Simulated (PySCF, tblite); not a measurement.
**C₄H₁₃AsSi: geometry, infrared bands and NMR shifts**

Aim: predict the infrared bands and NMR shifts of C₄H₁₃AsSi (`CCC[SiH2]C[AsH2]`).

Computed with tblite 0.8.0 and PySCF 2.14.0, with density-fitted response routines of our own, on a single molecule in the gas phase. Atoms count from 0, in the outputs and in this text.

**1. The molecule as given**

19 atoms, charge 0, multiplicity 1; geometry from: force field or distance geometry start.

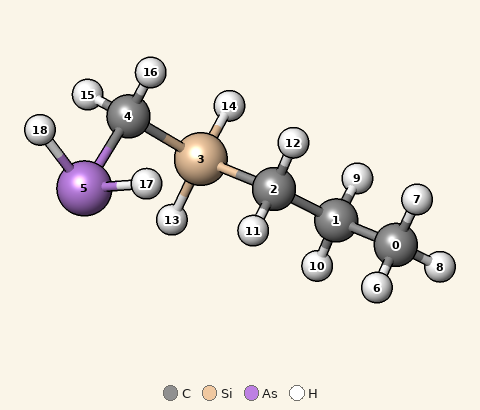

As it starts; carbon grey, silicon light orange, arsenic purple, hydrogen white, atoms numbered.

**2. Geometry optimisation with GFN2-xTB**

Job settings and geometry (Å):

```
{"job": {"kind": "relax", "xc": "GFN2-xTB", "basis": "xTB"}, "charge": 0, "multiplicity": 1}
C     -2.849000     1.001400    -0.039900
C     -1.919300    -0.155000     0.240600
C     -0.444500     0.259700     0.091200
Si     0.695700    -1.165800     0.435500
C      2.475200    -0.616800     0.347200
As     2.895700    -0.068200    -1.506600
H     -2.719600     1.365300    -1.085400
H     -2.658200     1.846300     0.669300
H     -3.904200     0.667200     0.087400
H     -2.094100    -0.514800     1.294100
H     -2.148100    -0.993000    -0.452700
H     -0.276900     0.608700    -0.949300
H     -0.219500     1.088900     0.803100
H      0.462500    -2.250300    -0.531600
H      0.428700    -1.667800     1.801900
H      3.135500    -1.454800     0.644000
H      2.639800     0.240600     1.034500
H      2.198200     1.313500    -1.326200
H      4.292500     0.504300    -1.070300
```

Launch:

```sh
$ OMP_NUM_THREADS=1 python probes_run.py task.json out
```

This one command runs all jobs of the session in turn.

The program printed:

```text
step      E/eV     max force
  0    -524.08061    1.160
  1    -524.19210    0.573
  2    -524.23961    0.393
  3    -524.25614    0.267
  4    -524.26641    0.258
  5    -524.27403    0.230
  6    -524.28128    0.203
  7    -524.28504    0.144
  8    -524.28717    0.105
  9    -524.28882    0.113
 10    -524.29050    0.106
 11    -524.29201    0.109
 12    -524.29318    0.071
 13    -524.29406    0.067
 14    -524.29476    0.081
 15    -524.29537    0.057
 16    -524.29589    0.049
 17    -524.29631    0.049
 18    -524.29664    0.048
 19    -524.29688    0.035
 20    -524.29707    0.036
 21    -524.29727    0.039
 22    -524.29751    0.052
 23    -524.29778    0.058
 24    -524.29804    0.046
 25    -524.29828    0.045
 26    -524.29851    0.041
 27    -524.29872    0.044
 28    -524.29889    0.033
 29    -524.29901    0.026
 30    -524.29909    0.022
 31    -524.29917    0.027
 32    -524.29926    0.030
 33    -524.29937    0.034
 34    -524.29949    0.027
 35    -524.29963    0.029
 36    -524.29978    0.031
 37    -524.29994    0.033
 38    -524.30010    0.037
 39    -524.30027    0.029
 40    -524.30043    0.031
 41    -524.30058    0.037
 42    -524.30071    0.044
 43    -524.30082    0.038
 44    -524.30095    0.031
 45    -524.30109    0.030
 46    -524.30127    0.041
 47    -524.30155    0.054
 48    -524.30197    0.065
 49    -524.30247    0.071
 50    -524.30293    0.057
 51    -524.30334    0.053
 52    -524.30367    0.052
 53    -524.30398    0.054
 54    -524.30427    0.042
 55    -524.30454    0.043
 56    -524.30483    0.045
 57    -524.30517    0.043
 58    -524.30553    0.037
 59    -524.30581    0.031
 60    -524.30604    0.032
 61    -524.30629    0.037
 62    -524.30651    0.070
 63    -524.30681    0.050
 64    -524.30710    0.036
 65    -524.30742    0.028
 66    -524.30754    0.031
 67    -524.30773    0.031
 68    -524.30782    0.023
 69    -524.30789    0.019
 70    -524.30796    0.022
 71    -524.30802    0.017
 72    -524.30807    0.017
 73    -524.30812    0.018
 74    -524.30817    0.018
 75    -524.30822    0.016
 76    -524.30826    0.015
 77    -524.30829    0.016
 78    -524.30834    0.018
 79    -524.30840    0.022
 80    -524.30846    0.017
 81    -524.30852    0.015
 82    -524.30858    0.017
 83    -524.30863    0.017
 84    -524.30869    0.018
 85    -524.30874    0.017
 86    -524.30881    0.021
 87    -524.30892    0.024
 88    -524.30907    0.032
 89    -524.30924    0.028
 90    -524.30937    0.021
 91    -524.30944    0.017
 92    -524.30949    0.021
 93    -524.30956    0.024
 94    -524.30970    0.017
 95    -524.30979    0.020
 96    -524.30988    0.023
 97    -524.30997    0.020
 98    -524.31007    0.015
 99    -524.31014    0.013
100    -524.31016    0.009
```

Hardware: 1 thread of Arm Neoverse N1, shared host.

Step by step: (not every step is listed)

```
step  energy from step 0 (eV)  largest force (eV/Å)
   0                   0.0000                1.1601
   1                  -0.1115                0.5726
   2                  -0.1590                0.3929
   3                  -0.1755                0.2675
   4                  -0.1858                0.2584
   5                  -0.1934                0.2296
   6                  -0.2007                0.2030
   7                  -0.2044                0.1443
   8                  -0.2066                0.1047
  16                  -0.2153                0.0493
  24                  -0.2174                0.0460
  32                  -0.2187                0.0303
  40                  -0.2198                0.0311
  48                  -0.2214                0.0651
  56                  -0.2242                0.0450
  64                  -0.2265                0.0364
  72                  -0.2275                0.0175
  80                  -0.2278                0.0173
  88                  -0.2285                0.0324
  95                  -0.2292                0.0203
  96                  -0.2293                0.0229
  97                  -0.2294                0.0197
  98                  -0.2295                0.0154
  99                  -0.2295                0.0130
 100                  -0.2296                0.0090
```

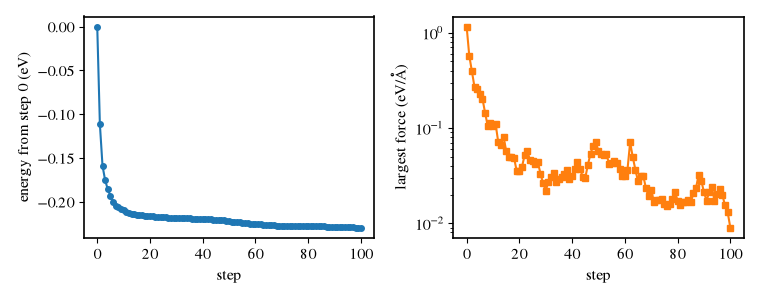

Energy and force, step by step.

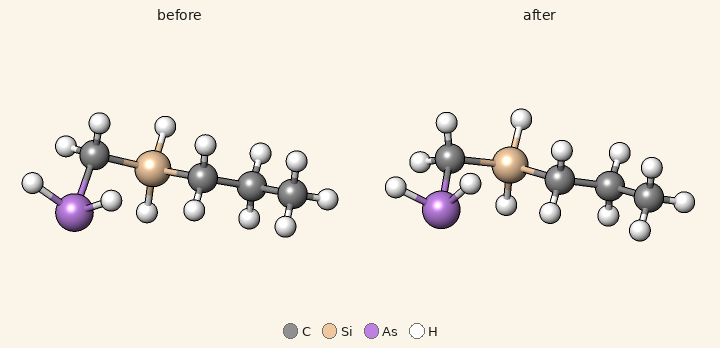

Before and after, at one scale.

Distances of close pairs at the start and the end, largest changes first:

| bond | before (Å) | after (Å) | change (Å) |
| --- | --- | --- | --- |
| As5–H18 | 1.571 | 1.510 | -0.061 |
| As5–H17 | 1.558 | 1.503 | -0.055 |
| C2–Si3 | 1.858 | 1.901 | +0.044 |
| Si3–C4 | 1.864 | 1.903 | +0.038 |
| C1–H9 | 1.127 | 1.092 | -0.035 |
| C0–H7 | 1.119 | 1.088 | -0.031 |
| C0–H8 | 1.114 | 1.088 | -0.026 |
| C0–H6 | 1.115 | 1.088 | -0.026 |

The end geometry stands in the next job.

**3. Harmonic vibrations with GFN2-xTB**

Job settings and geometry (Å):

```
{"job": {"kind": "ir", "xc": "GFN2-xTB", "basis": "xTB"}, "charge": 0, "multiplicity": 1}
C     -2.835036     1.021736    -0.135685
C     -1.937252    -0.145187     0.259925
C     -0.460962     0.182463     0.075793
Si     0.697099    -1.242849     0.568434
C      2.495514    -0.698102     0.269484
As     2.709779     0.264972    -1.450294
H     -2.672692     1.290068    -1.177800
H     -2.619420     1.894434     0.477780
H     -3.883361     0.761669    -0.006411
H     -2.122252    -0.407178     1.304055
H     -2.191901    -1.018441    -0.344119
H     -0.282480     0.441997    -0.974247
H     -0.220503     1.075487     0.658735
H      0.400618    -2.423574    -0.259974
H      0.511627    -1.586503     1.988441
H      3.127575    -1.587610     0.234284
H      2.858671    -0.077266     1.088383
H      2.273729     1.595845    -0.904195
H      4.141444     0.667292    -1.185635
```

The program printed:

```text
mode    cm-1     km/mol
  1      35.6      0.48
  2      58.7      0.13
  3      87.3      0.24
  4      99.7      0.17
  5     144.8      0.18
  6     192.0      0.24
  7     235.0      0.03
  8     256.6      2.31
  9     342.0      2.25
 10     438.9     34.61
 11     520.7     52.25
 12     576.7     13.26
 13     631.5      4.11
 14     697.5    139.89
 15     699.5    154.07
 16     733.0     43.80
 17     747.7      7.98
 18     774.2    240.31
 19     799.2    161.66
 20     819.3    153.32
 21     839.4      9.74
 22     956.2      2.93
 23    1008.7     19.52
 24    1019.7     11.70
 25    1026.1    163.21
 26    1077.6      9.92
 27    1105.8     13.31
 28    1121.4     28.38
 29    1227.5      0.46
 30    1245.3      9.20
 31    1282.7      0.18
 32    1351.7     12.80
 33    1415.3      1.75
 34    1437.0      5.59
 35    1470.5      0.14
 36    1500.7      0.55
 37    1503.8      3.12
 38    1507.2      1.02
 39    1867.9    888.80
 40    1919.1    647.16
 41    2182.8    479.75
 42    2188.1    210.07
 43    2912.8     60.87
 44    2945.8     48.42
 45    2954.0     35.16
 46    2961.7     20.52
 47    2967.4     67.59
 48    2983.3     37.66
 49    3025.4     56.46
 50    3028.6     56.97
 51    3033.6     32.52
```

Which atoms move in the most intense modes:

```
cm⁻¹  km/mol                                   atoms
 700   154.1  H13 32 %, H14 27 %, H18 16 %, H17 11 %
 774   240.3                      H13 42 %, H14 42 %
 799   161.7             H17 39 %, C4 18 %, H16 11 %
1026   163.2                      H17 46 %, H18 44 %
1868   888.8                                H18 97 %
1919   647.2                                H17 97 %
2183   479.8                      H13 52 %, H14 44 %
2188   210.1                      H14 53 %, H13 45 %
```

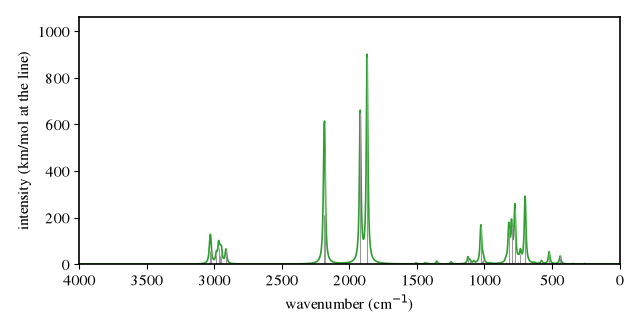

The infrared spectrum from these modes, unscaled. Lines are broadened to a width of 14 cm⁻¹ (Lorentzian).

**4. NMR shieldings: PBE0/pcSseg-1**

Same as in step 3 but for these lines:

```diff
@@ -1,2 +1,2 @@
-{"job": {"kind": "ir", "xc": "GFN2-xTB", "basis": "xTB"}, "charge": 0, "multiplicity": 1}
+{"job": {"kind": "nmr", "xc": "PBE0", "basis": "pcSseg-1"}, "charge": 0, "multiplicity": 1}
 C     -2.835036     1.021736    -0.135685
```

Level: GIAO PBE0/pcSseg-1 NMR shielding, non-relativistic, gas phase.

The program printed:

```text
coarse grid: 66600 points
cycle   1  E = -2684.6889271808  dE = -6.480e-01  |g| = 7.967e-01  |ddm| = 3.783e+00
cycle   2  E = -2684.6680332353  dE =  2.089e-02  |g| = 7.054e-01  |ddm| = 8.780e-01
cycle   3  E = -2684.7489769147  dE = -8.094e-02  |g| = 1.293e-01  |ddm| = 6.184e-01
cycle   4  E = -2684.7531003137  dE = -4.123e-03  |g| = 3.542e-02  |ddm| = 1.499e-01
cycle   5  E = -2684.7533856883  dE = -2.854e-04  |g| = 8.348e-03  |ddm| = 3.558e-02
cycle   6  E = -2684.7534037602  dE = -1.807e-05  |g| = 1.741e-03  |ddm| = 9.018e-03
cycle   7  E = -2684.7534043604  dE = -6.002e-07  |g| = 5.350e-04  |ddm| = 1.878e-03
final grid: 139672 points
cycle   8  E = -2684.7533735179  dE = -1.709e-08  |g| = 6.824e-04  |ddm| = 1.923e-03
cycle   9  E = -2684.7533734436  dE =  7.432e-08  |g| = 9.009e-04  |ddm| = 1.435e-03
cycle  10  E = -2684.7533736220  dE = -1.784e-07  |g| = 6.129e-05  |ddm| = 7.805e-04
cycle  11  E = -2684.7533736229  dE = -9.313e-10  |g| = 1.256e-05  |ddm| = 6.606e-05
converged SCF energy = -2684.7533736229

GIAO shielding tensors (ppm)
atom      isotropic    diamagn.    paramagn.     s11        s22        s33       span
  0 C      165.690     245.115     -79.424    150.987    158.316    187.769     36.782
  1 C      164.106     246.746     -82.640    156.747    161.970    173.601     16.853
  2 C      169.611     256.360     -86.749    156.329    160.548    191.957     35.628
  3 Si     385.869     881.134    -495.265    352.528    375.643    429.435     76.907
  4 C      193.055     253.521     -60.466    179.232    196.164    203.767     24.535
  5 As    1740.123    2874.685   -1134.561   1577.829   1719.863   1922.678    344.849
  6 H       30.711      29.296       1.415     26.649     29.397     36.086      9.437
  7 H       30.732      29.248       1.485     26.818     28.978     36.401      9.583
  8 H       30.343      26.956       3.386     25.459     27.377     38.192     12.733
  9 H       30.386      31.229      -0.843     24.623     30.542     35.993     11.370
 10 H       30.404      31.324      -0.920     24.833     30.631     35.749     10.917
 11 H       30.852      34.876      -4.024     24.662     31.399     36.495     11.833
 12 H       31.170      35.085      -3.915     26.199     32.263     35.050      8.851
 13 H       27.543      30.188      -2.644     23.934     26.363     32.333      8.399
 14 H       27.383      30.233      -2.849     23.424     25.939     32.788      9.364
 15 H       31.445      29.539       1.906     25.011     28.946     40.379     15.368
 16 H       30.278      31.353      -1.075     23.638     28.438     38.757     15.119
 17 H       28.736      30.332      -1.595     21.168     26.059     38.981     17.813
 18 H       28.282      28.565      -0.283     20.670     23.574     40.602     19.932
```

It took 69 s on 1 thread of Arm Neoverse N1, shared host; peak memory 0.92 GiB.

The references, computed at this level on geometries of the same kind, shield at (ppm): ¹H TMS 31.72, ¹³C TMS 186.9, ²⁹Si TMS 349.2, ⁷⁵As AsH3 1989. Their shielding less the atom's gives the shift. The references are single molecules in the gas phase. Shifts against hydride references such as AlH4− lie on their own scale. Atoms listed in one row are averaged.

| atoms | environment | σ (ppm) | δ (ppm) |
| --- | --- | --- | --- |
| C1 | sp3 CH2 | 164.1 | 22.8 |
| C0 | methyl carbon | 165.7 | 21.2 |
| C2 | sp3 CH2 bonded to Si | 169.6 | 17.3 |
| C4 | sp3 CH2 bonded to As and Si | 193.1 | -6.1 |
| H13, H14 | hydrogen on a silicon bonded to 2 C | 27.46 | 4.25 |
| H17, H18 | hydrogen on an arsenic bonded to C | 28.51 | 3.21 |
| H9, H10 | hydrogen on an sp3 CH2 | 30.40 | 1.32 |
| H6, H7, H8 | hydrogen on a methyl carbon | 30.60 | 1.12 |
| H15, H16 | hydrogen on an sp3 CH2 bonded to As and Si | 30.86 | 0.86 |
| H11, H12 | hydrogen on an sp3 CH2 bonded to Si | 31.01 | 0.71 |
| Si3 | silicon bonded to 2 C, 2 H | 385.9 | -36.7 |
| As5 | arsenic bonded to C, 2 H | 1740 | 249 |

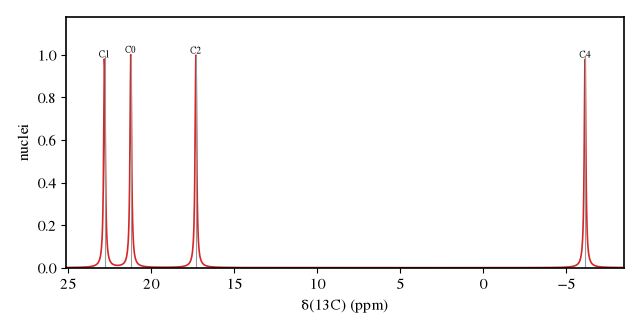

¹³C lines at the computed shifts, without couplings. Lines are broadened to a width of 0.12 ppm (Lorentzian).

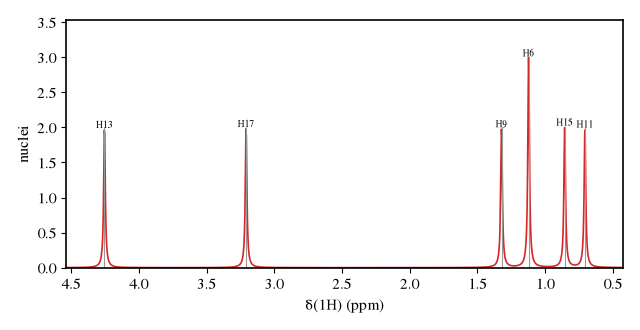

¹H lines at the computed shifts, without couplings. Lines are broadened to a width of 0.01 ppm (Lorentzian).

Charges from the same density, by scheme (e):

| atoms | Mulliken | IAO | Hirshfeld | ESP fit |
| --- | --- | --- | --- | --- |
| C0 | -0.26 | -0.41 | -0.12 | -0.42 |
| C1 | -0.28 | -0.24 | -0.07 | 0.24 |
| C2 | -0.57 | -0.53 | -0.16 | -0.10 |
| Si3 | 0.70 | 0.76 | 0.33 | 0.28 |
| C4 | -0.68 | -0.72 | -0.21 | -0.20 |
| As5 | -0.04 | 0.22 | 0.13 | -0.18 |

ESP fit charges:

C0 -0.42; C1 0.24; C2 -0.10; Si3 0.28; C4 -0.20; As5 -0.18; H6 0.10; H7 0.09; H8 0.10; H9 -0.03; H10 -0.03; H11 0.03; H12 0.04; H13 -0.10; H14 -0.11; H15 0.12; H16 0.06; H17 0.05; H18 0.05

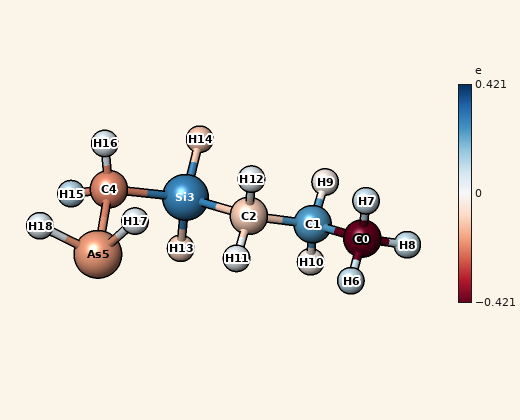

ESP fit charges, as colours on the atoms.

Mayer bond orders: C0–C1 1.06, C1–C2 1.04, C2–Si3 0.91, Si3–C4 0.88, C4–As5 1.02.

Orbitals, density, ELF and potential are computed afterwards from the orbital file.

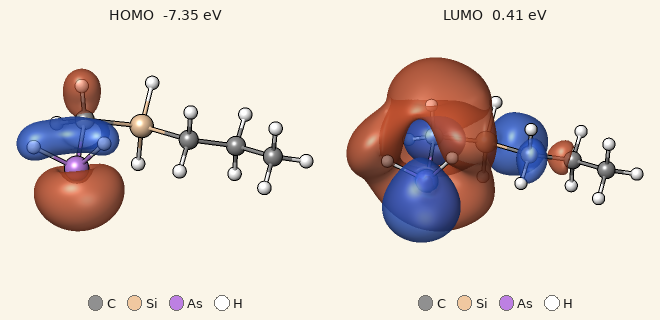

Frontier orbitals at PBE0/pcSseg-1; each surface holds 70 % of the orbital's density, blue and red mark the sign.

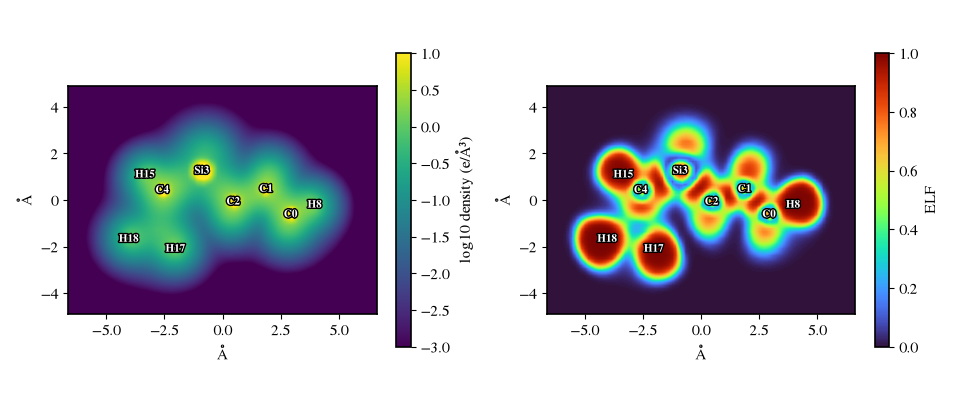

Density (left) and ELF (right) in a plane through or near 9 of the atoms.

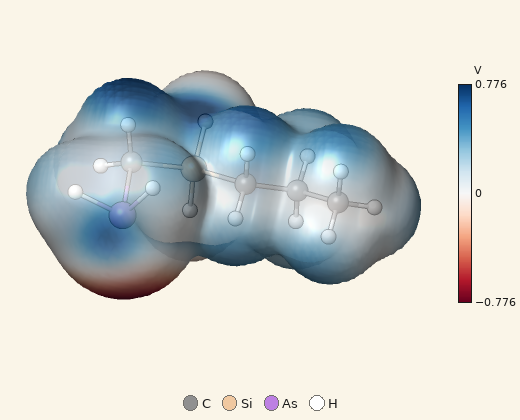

Electrostatic potential on the surface of density 0.002 e/bohr³; red is low, blue high. It runs from -0.73 V near As5 to 0.78 V near H15.

**5. Summary of results**

| quantity | value |
| --- | --- |
| strongest single infrared mode (GFN2-xTB) | 1868 cm⁻¹, 889 km/mol |
| zero-point energy (GFN2-xTB) | 94.3 kcal/mol |
| ¹³C shifts against TMS (PBE0/pcSseg-1) | 22.8, 21.2, 17.3, -6.1 ppm |
| ¹H shifts against TMS (PBE0/pcSseg-1, means over atoms taken as alike) | 4.25, 3.21, 1.32, 1.12, 0.86, 0.71 ppm |
| ²⁹Si shifts against TMS (PBE0/pcSseg-1) | -36.7 ppm |
| ⁷⁵As shifts against AsH3 (PBE0/pcSseg-1) | 249 ppm |
| surface potential, least and greatest | -0.73 V and 0.78 V |

What this shows: Relaxing lowered the energy by 0.230 eV in 100 steps; the close pair that moved most is As5–H18, from 1.571 to 1.510 Å. No mode is imaginary among the 51: a minimum at this level. The strongest single mode, at 1868 cm⁻¹, moves mainly H18. Unscaled tight-binding wavenumbers are off by several per cent, some by more. Its intensities can rank the bands wrongly. At PBE0/pcSseg-1: Shielding is most anisotropic at As5 (span 345 ppm, paramagnetic term -1135 ppm). Spin-orbit coupling is left out, which matters for shieldings and couplings at and beside the heavy atoms.
